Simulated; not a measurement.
## Ta2CF2 MXene under Zr2NO2 MXene, AA: dipole of the cell against applied field, fitted and tested on a withheld row

System: Ta2CF2 MXene under Zr2NO2 MXene, AA, 2 F, 2 Ta, 1 C, 2 O, 2 Zr and 1 N in the cell. Cell as run: a = 3.196, b = 3.196, c = 29.407 Å, angles 90.0, 90.0, 120.0°, 10 atoms. From the study “Stack of Ta2CF2 MXene under Zr2NO2 MXene, unshifted in a perpendicular field”.

Method: plane-wave DFT, PBEsol-D3(BJ), built-in PAW; response to a field along the normal, atoms held. The program's warnings: vacuum below Fermi and xc potential rough in thin density. There is no gap over 0.03 eV, with or without the field. The first relaxation ran with spin and lost its moment, and the later runs have none; other magnetic states were not tried. Spin-orbit coupling is left out, which matters for the bands of elements this heavy.

Computed values, one withheld:

```csv
applied field (V/Å),dipole of the cell (e·Å)
-0.2,-0.1767
-0.1,-0.1176
0,-0.0586
0.1,0.0005
0.2,0.0595
0.35,?
```

Fit the rows given and predict the dipole of the cell at applied field = 0.35 V/Å.

**Law.** In a weak field the induced dipole is proportional to the field, so the points should lie on a straight line whose intercept is the permanent dipole. In symbols, p = c0 + c1 F, with dipole of the cell in e·Å.

**Fit.** Least squares on 5 rows: the means are -5.5511e-18 for F and -0.05858 for the value; the sums about the means are Sxx = 0.1 and Sxy = 0.05905. So c1 = Sxy/Sxx = 0.5905 and c0 = -0.05858 − c1 × (-5.5511e-18) = -0.05858.

| applied field (V/Å) | computed | fit | computed − fit |
| --- | --- | --- | --- |
| -0.2 | -0.1767 | -0.17668 | -0.00002 |
| -0.1 | -0.1176 | -0.11763 | 0.00003 |
| 0 | -0.0586 | -0.05858 | -0.00002 |
| 0.1 | 0.0005 | 0.00047 | 0.00003 |
| 0.2 | 0.0595 | 0.05952 | -0.00002 |

The slope, 0.591 e Å²/V, is the response of the cell; times 14.40 eV Å it is a polarisability volume α of 8.5 Å³. Over the cell's area of 8.845 Å², 4πα/A = 12.1 Å, which in a slab model is d (1 − 1/ε).

**Prediction.** At applied field = 0.35 V/Å the law predicts 0.14810 e·Å. The computed value is 0.1481 e·Å, within one unit of its last digit of the prediction. The row lies beyond the fitted rows, so this is an extrapolation. The miss is of the size of the rounding of the printed values.

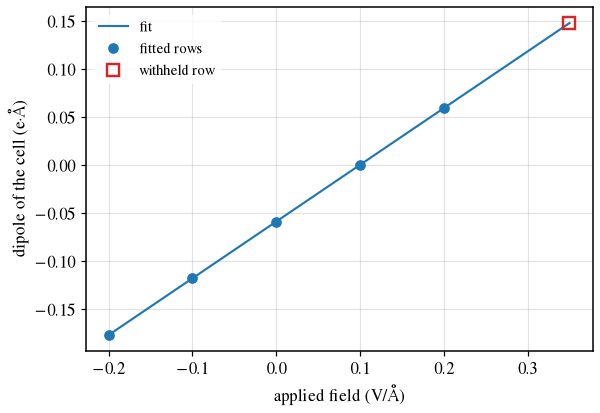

The rows, the fitted law and the withheld row.

Wall times in the study that this comes from, which may hold more runs than are used here (PBEsol-D3(BJ), Zr2Ta2CNO2F2, 10 atoms, k-mesh 18×18×1, cutoff 420 eV), all on 4 threads of Intel Xeon Platinum 8375C at 2.90GHz (Ice Lake), shared host:

| run | runs | wall time |
| --- | --- | --- |
| SCF, bands and DOS | 2 | 63 to 76 s each |
| SCF and bands | 4 | 34 to 37 s each |

[Logs are printed without paths, hosts, clocks, repeated set-up lines and the standing remarks that a program may print on its own settings, such as how far it seeks lower states.]

[Hosts, paths, dates, database ids (printed as entryN), source tags and the programs' standing remarks are cut or masked in the printed files.]

[Maps of the electrostatic potential energy from the program leave out the sawtooth potential of an applied field or a dipole correction, so their vacuum need not be flat; planar profiles and work functions include it.]
